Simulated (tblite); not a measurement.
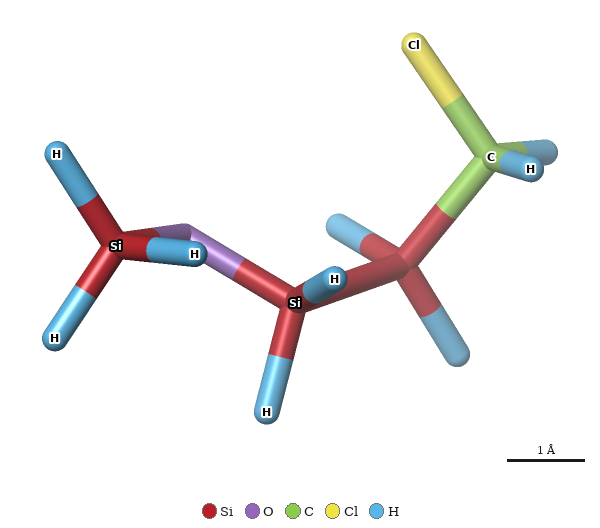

The input geometry (stick view, seen at a tilt). Bond lengths as drawn: C–Cl 1.77 Å, C–H 1.11 Å, C–Si 1.87 Å, H–Si 1.46 to 1.49 Å, O–Si 1.71 to 1.73 Å and Si–Si 2.22 Å.

**Geometry relaxation, with input and output: CH$_{9}$ClOSi$_{3}$**

CH$_{9}$ClOSi$_{3}$, computed with GFN2-xTB geometry optimisation, gas phase (tblite 0.8.0).

## Input
```
{"job": {"kind": "relax", "xc": "GFN2-xTB", "basis": "xTB"}, "charge": 0, "multiplicity": 1}
Si     2.946600     0.350700    -0.045300
O      1.448100    -0.256300     0.576400
Si     0.452700    -0.548400    -0.780400
Si    -1.630500    -0.855200    -0.087400
C     -2.658300     0.707200    -0.075200
Cl    -1.996400     1.728300     1.213200
H      3.859000    -0.726100    -0.407200
H      2.592900     1.061400    -1.285800
H      3.558800     1.333400     0.840900
H      0.595600     0.561600    -1.714700
H      1.001500    -1.739700    -1.450700
H     -1.544800    -1.269200     1.344900
H     -2.315600    -1.961300    -0.777400
H     -3.692300     0.385900     0.176100
H     -2.621500     1.235700    -1.055000
```

The first line tells a small driver script what to run in tblite; the rest is the geometry in Å.

Run on 1 CPU thread, shared host.

Launch command:
```bash
OMP_NUM_THREADS=1 python <driver script> task.json out
```

## Output
```
step      E/eV     max force
  0    -560.30150    2.900
  1    -560.50985    1.973
  2    -560.64728    1.251
  3    -560.70567    1.107
  4    -560.85540    0.817
  5    -560.89452    0.820
  6    -560.98712    0.576
  7    -561.01679    0.495
  8    -561.05749    0.553
  9    -561.08465    0.589
 10    -561.12680    0.542
 11    -561.16600    0.364
 12    -561.19374    0.298
 13    -561.20749    0.277
 14    -561.21824    0.218
 15    -561.22766    0.248
 16    -561.23713    0.220
 17    -561.24654    0.219
 18    -561.25370    0.196
 19    -561.25912    0.188
 20    -561.26351    0.177
 21    -561.26688    0.136
 22    -561.27004    0.168
 23    -561.27342    0.184
 24    -561.27763    0.174
 25    -561.28277    0.170
 26    -561.28769    0.155
 27    -561.29178    0.155
 28    -561.29567    0.152
 29    -561.30002    0.176
 30    -561.30480    0.159
 31    -561.30943    0.175
 32    -561.31289    0.134
 33    -561.31541    0.135
 34    -561.31830    0.142
 35    -561.32393    0.151
 36    -561.33009    0.126
 37    -561.33489    0.137
 38    -561.33860    0.130
 39    -561.34210    0.118
 40    -561.34456    0.133
 41    -561.34652    0.152
 42    -561.34892    0.108
 43    -561.35154    0.124
 44    -561.35303    0.151
 45    -561.35520    0.124
 46    -561.35634    0.075
 47    -561.35699    0.064
 48    -561.35758    0.069
 49    -561.35836    0.080
 50    -561.35921    0.072
 51    -561.36000    0.069
 52    -561.36069    0.076
 53    -561.36130    0.079
 54    -561.36178    0.058
 55    -561.36220    0.054
 56    -561.36265    0.057
 57    -561.36340    0.094
 58    -561.36442    0.121
 59    -561.36590    0.108
 60    -561.36736    0.081
 61    -561.36870    0.093
 62    -561.37008    0.096
 63    -561.36583    0.397
 64    -561.37191    0.088
 65    -561.37292    0.067
 66    -561.36524    0.465
 67    -561.37418    0.056
 68    -561.37499    0.061
 69    -561.37030    0.400
 70    -561.37701    0.067
 71    -561.37827    0.069
 72    -561.37503    0.392
 73    -561.38169    0.068
 74    -561.38343    0.069
 75    -561.38412    0.246
 76    -561.38863    0.064
 77    -561.38985    0.057
 78    -561.39120    0.080
 79    -561.39173    0.063
 80    -561.39223    0.050
 81    -561.39348    0.060
 82    -561.39417    0.052
 83    -561.39460    0.062
 84    -561.39498    0.042
 85    -561.39523    0.032
 86    -561.39540    0.044
 87    -561.39568    0.065
 88    -561.39601    0.066
 89    -561.39628    0.042
 90    -561.39647    0.037
 91    -561.39659    0.033
 92    -561.39671    0.032
 93    -561.39685    0.027
 94    -561.39707    0.034
 95    -561.39726    0.031
 96    -561.39742    0.026
 97    -561.39755    0.027
 98    -561.39771    0.035
 99    -561.39792    0.051
100    -561.39818    0.050
101    -561.39843    0.042
102    -561.39864    0.029
103    -561.39884    0.027
104    -561.39903    0.036
105    -561.39925    0.035
106    -561.39950    0.031
107    -561.39978    0.036
108    -561.40008    0.054
109    -561.40039    0.062
110    -561.40069    0.050
111    -561.40098    0.040
112    -561.40124    0.037
113    -561.40146    0.038
114    -561.40163    0.037
115    -561.40178    0.043
116    -561.40194    0.041
117    -561.40215    0.030
118    -561.40236    0.025
119    -561.40249    0.030
120    -561.40263    0.025
121    -561.40274    0.025
122    -561.40289    0.026
123    -561.40309    0.049
124    -561.40338    0.066
125    -561.40375    0.062
126    -561.40408    0.036
127    -561.40427    0.023
128    -561.40434    0.026
129    -561.40440    0.021
130    -561.40445    0.016
131    -561.40452    0.013
132    -561.40455    0.013
133    -561.40460    0.013
134    -561.40464    0.016
135    -561.40468    0.018
136    -561.40471    0.017
137    -561.40474    0.012
138    -561.40475    0.007
```

## Trajectory as extended XYZ (Å, eV, eV/Å), 7 of the 139 frames kept, from step=0 to step=138
```
15
Properties=species:S:1:pos:R:3:forces:R:3 step=0 energy=-560.30150
Si    2.9466    0.3507   -0.0453   -0.8850  -0.0720   0.6200
O     1.4481   -0.2563    0.5764    1.0530   0.6100  -2.6320
Si    0.4527   -0.5484   -0.7804    1.2870  -0.1670   0.7930
Si   -1.6305   -0.8552   -0.0874    0.0030  -1.2360   1.2370
C    -2.6583    0.7072   -0.0752   -0.9220  -0.0920  -0.6710
Cl   -1.9964    1.7283    1.2132   -0.1530   0.1810  -0.1150
H     3.8590   -0.7261   -0.4072   -0.1520  -0.1340   0.1610
H     2.5929    1.0614   -1.2858    0.3720   0.0370   0.1930
H     3.5588    1.3334    0.8409   -0.2580  -0.2270   0.2330
H     0.5956    0.5616   -1.7147   -0.1600   0.0580  -0.1910
H     1.0015   -1.7397   -1.4507    0.0040   0.1370   0.0270
H    -1.5448   -1.2692    1.3449   -0.3080   0.0110  -0.3050
H    -2.3156   -1.9613   -0.7774   -0.0830   0.1940  -0.0480
H    -3.6923    0.3859    0.1761    0.4700   0.8130  -0.1750
H    -2.6215    1.2357   -1.0550   -0.2670  -0.1130   0.8720
15
Properties=species:S:1:pos:R:3:forces:R:3 step=23 energy=-561.27342
Si    3.1474    0.4716   -0.0699   -0.0340  -0.0470  -0.0270
O     1.6020   -0.0409   -0.0320   -0.0510  -0.0300  -0.0060
Si    0.3867   -0.5974   -0.9566   -0.0630  -0.0870  -0.0350
Si   -1.6226   -0.9589    0.1448    0.0090   0.0530  -0.0130
C    -2.6718    0.6490    0.0066    0.0140  -0.0490  -0.0170
Cl   -2.0683    1.8869    1.1445    0.0320  -0.0390   0.0040
H     4.0033   -0.6978   -0.2407    0.0040  -0.0700   0.0610
H     3.3220    1.3424   -1.2258   -0.0110   0.1030  -0.0290
H     3.3065    1.1475    1.2049   -0.0080   0.0270   0.0820
H     0.2201    0.3872   -2.0372    0.0110   0.0130  -0.0210
H     0.8889   -1.8318   -1.5784   -0.0140   0.0020   0.0100
H    -1.8031   -1.4164    1.5352    0.1290   0.0660  -0.1140
H    -2.3892   -1.9186   -0.6830    0.0420   0.0500   0.0810
H    -3.7206    0.4927    0.2457   -0.0150   0.0230   0.0100
H    -2.6059    1.0922   -0.9858   -0.0450  -0.0150   0.0140
15
Properties=species:S:1:pos:R:3:forces:R:3 step=46 energy=-561.35634
Si    3.0515    0.4555    0.0454   -0.0090   0.0190  -0.0360
O     1.5582   -0.0433   -0.3477   -0.0260  -0.0180  -0.0040
Si    0.3557   -0.6354   -1.2597   -0.0410  -0.0080  -0.0110
Si   -1.5217   -0.8779    0.0687   -0.0310  -0.0370   0.0570
C    -2.6764    0.6589    0.0511    0.0130   0.0330  -0.0130
Cl   -1.9452    1.9251    1.0791    0.0050   0.0140  -0.0310
H     3.9248   -0.7138   -0.0288    0.0010  -0.0160   0.0430
H     3.4657    1.4562   -0.9370   -0.0180   0.0180   0.0190
H     2.9049    0.9987    1.3919   -0.0010  -0.0240  -0.0210
H     0.2268    0.2671   -2.4131   -0.0090   0.0090   0.0240
H     0.8206   -1.9315   -1.7723    0.0130   0.0110  -0.0040
H    -1.3101   -1.1517    1.4977    0.0030  -0.0060  -0.0090
H    -2.3970   -1.9644   -0.4175    0.0480   0.0320  -0.0190
H    -3.6697    0.4688    0.4532    0.0540  -0.0290   0.0200
H    -2.7926    1.0956   -0.9385   -0.0030   0.0020  -0.0140
15
Properties=species:S:1:pos:R:3:forces:R:3 step=69 energy=-561.37030
Si    2.8480    0.4173    0.1809   -0.2000  -0.0420  -0.2310
O     1.6595   -0.0608   -0.8351    0.2500   0.1370   0.2810
Si    0.3159   -0.6573   -1.5197    0.0350   0.0640   0.0960
Si   -1.3409   -0.8337    0.0826   -0.0370   0.0760  -0.0270
C    -2.5518    0.6643    0.1178   -0.0770   0.0380  -0.0100
Cl   -1.6771    2.1365    0.6614   -0.0800  -0.1630  -0.0900
H     3.7562   -0.7249    0.2961   -0.0380   0.0160   0.0030
H     3.4803    1.5564   -0.4903   -0.0720  -0.0680   0.0640
H     2.2761    0.7691    1.4891   -0.0150  -0.0450  -0.1990
H     0.0032    0.2310   -2.6448    0.0390   0.0600   0.0150
H     0.7334   -1.9489   -2.0744   -0.0200  -0.0440   0.0110
H    -0.9148   -0.9967    1.4812   -0.0130  -0.0090  -0.0220
H    -2.2454   -1.9517   -0.2282   -0.0310  -0.0730   0.0350
H    -3.3755    0.5156    0.8250    0.1770   0.0740  -0.2030
H    -2.9718    0.8919   -0.8692    0.0810  -0.0200   0.2770
15
Properties=species:S:1:pos:R:3:forces:R:3 step=92 energy=-561.39671
Si    2.7630    0.4003    0.2109   -0.0020   0.0060  -0.0210
O     1.6904   -0.0989   -0.8962   -0.0120  -0.0290   0.0000
Si    0.3075   -0.6272   -1.5570    0.0110   0.0070  -0.0050
Si   -1.3029   -0.8628    0.0822    0.0090   0.0010   0.0030
C    -2.4833    0.6500    0.1200    0.0070   0.0000   0.0090
Cl   -1.5107    2.1265    0.3844    0.0130   0.0140  -0.0150
H     3.6831   -0.7205    0.3990   -0.0010   0.0170   0.0050
H     3.4026    1.5762   -0.3720    0.0030  -0.0110   0.0070
H     2.0294    0.7090    1.4367    0.0080   0.0060   0.0110
H     0.0096    0.3483   -2.6114   -0.0020   0.0050   0.0060
H     0.6661   -1.9099   -2.1744    0.0010   0.0050  -0.0070
H    -0.8238   -0.9823    1.4680    0.0010  -0.0150   0.0010
H    -2.2069   -2.0053   -0.1380   -0.0040  -0.0090   0.0090
H    -3.2040    0.6103    0.9322   -0.0300  -0.0110   0.0010
H    -3.0245    0.7943   -0.8121   -0.0030   0.0150  -0.0050
15
Properties=species:S:1:pos:R:3:forces:R:3 step=115 energy=-561.40178
Si    2.7962    0.4104    0.2029    0.0010  -0.0140   0.0120
O     1.6946   -0.2610   -0.7761    0.0110  -0.0190  -0.0110
Si    0.2985   -0.6292   -1.5115   -0.0080  -0.0030  -0.0050
Si   -1.3442   -0.9052    0.0904   -0.0090   0.0290  -0.0050
C    -2.4898    0.6376    0.0939    0.0190   0.0100  -0.0040
Cl   -1.4787    2.0885    0.3634   -0.0050   0.0040   0.0100
H     3.7713   -0.6525    0.4293    0.0190  -0.0070   0.0040
H     3.3604    1.5544   -0.5067   -0.0010   0.0100  -0.0080
H     2.1207    0.8038    1.4372   -0.0120   0.0140   0.0060
H     0.0413    0.4578   -2.4633    0.0000   0.0090  -0.0100
H     0.6223   -1.8485   -2.2596   -0.0070  -0.0060   0.0030
H    -0.8941   -1.0415    1.4835   -0.0020  -0.0020   0.0110
H    -2.2721   -2.0254   -0.1433    0.0120  -0.0130  -0.0120
H    -3.2324    0.6263    0.8882   -0.0030   0.0010  -0.0280
H    -2.9985    0.7924   -0.8560   -0.0140  -0.0150   0.0380
15
Properties=species:S:1:pos:R:3:forces:R:3 step=138 energy=-561.40475
Si    2.7919    0.3958    0.1988   -0.0010  -0.0040   0.0010
O     1.7312   -0.3667   -0.7619    0.0050   0.0030   0.0030
Si    0.3150   -0.6284   -1.5088   -0.0010  -0.0030   0.0040
Si   -1.3370   -0.8883    0.0858    0.0020   0.0020   0.0030
C    -2.4976    0.6419    0.0995   -0.0040   0.0050  -0.0010
Cl   -1.5072    2.1041    0.3820   -0.0030  -0.0030  -0.0010
H     3.8049   -0.6188    0.4745   -0.0010   0.0000  -0.0010
H     3.3174    1.5349   -0.5494    0.0010  -0.0010   0.0000
H     2.0856    0.8207    1.4061   -0.0020   0.0010  -0.0030
H     0.1088    0.4953   -2.4311   -0.0010  -0.0010   0.0000
H     0.5833   -1.8423   -2.2865   -0.0010   0.0020  -0.0040
H    -0.8998   -1.0298    1.4831    0.0030  -0.0030   0.0000
H    -2.2469   -2.0202   -0.1667    0.0000   0.0040   0.0020
H    -3.2406    0.6138    0.8926    0.0010  -0.0030  -0.0030
H    -3.0135    0.7958   -0.8457    0.0010   0.0000   0.0000
```

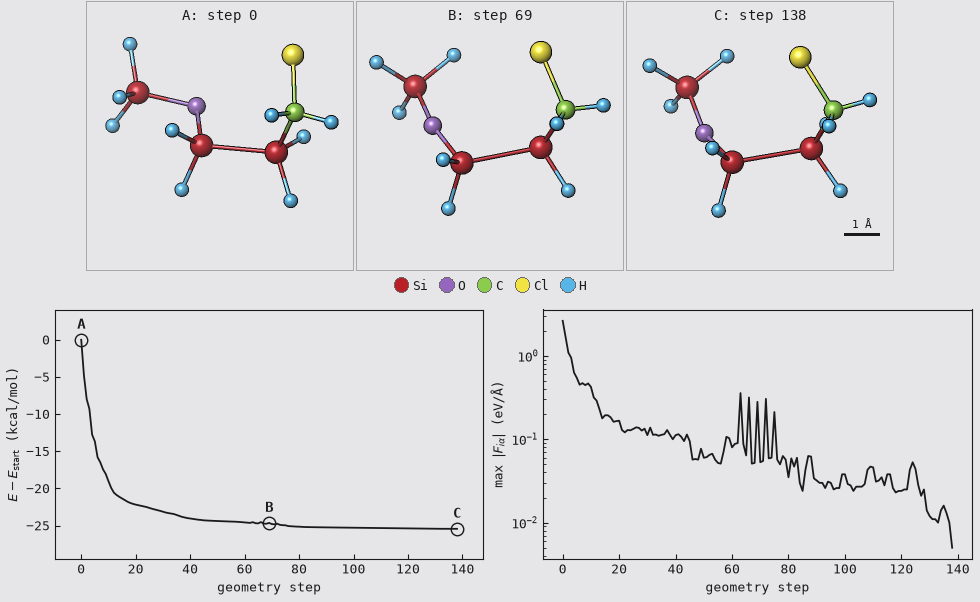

Frames of the relaxation (ball-and-stick view, seen at a tilt) above the curves, on which the letters mark them (steps are counted from 0).

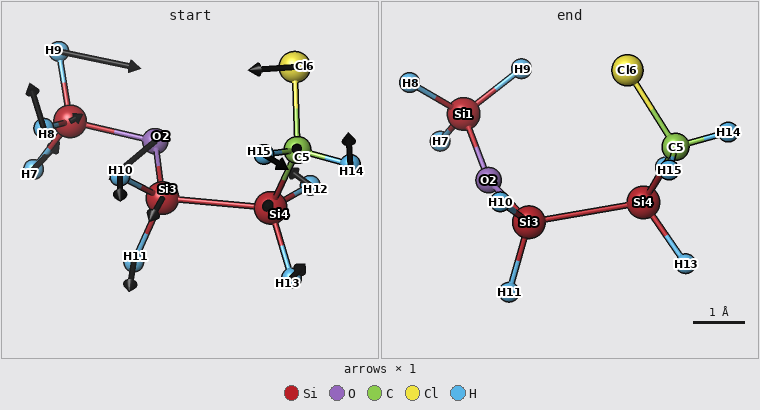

Before (left) and after (right) the relaxation, at one scale (ball-and-stick view, seen at a tilt). The black arrows give the displacements, at true length. Over 138 geometry steps the energy falls by 25.4 kcal/mol. Largest force component: 2.6 eV/Å at the start, 0.005 eV/Å at the end. The atom that moves furthest after the best rigid fit is H9 (1.68 Å). By element the largest moves are H 1.68 Å, O 1.36 Å, Cl 1.05 Å, Si 0.74 Å, C 0.23 Å. Among the contacts that change: Si1–O2 1.732 → 1.622 Å, Si3–Si4 2.217 → 2.311 Å, O2–Si3 1.708 → 1.622 Å, Si4–C5 1.870 → 1.921 Å. Among the angles that change: Si1–O2–Si3 106.2° → 156.9°, Si3–Si4–H12 106.5° → 117.0°, C5–Si4–H13 112.0° → 103.9°. (Atoms are counted from 1 in the order of the input.)

## Results in brief

| quantity | value |
| --- | --- |
| outcome | converged |
| total energy | −561.4048 eV |
| wall time | 2.1 s |
| peak memory | 0.18 GiB |

Hardware used: one thread of Arm Neoverse N1. The machine was shared with other jobs.
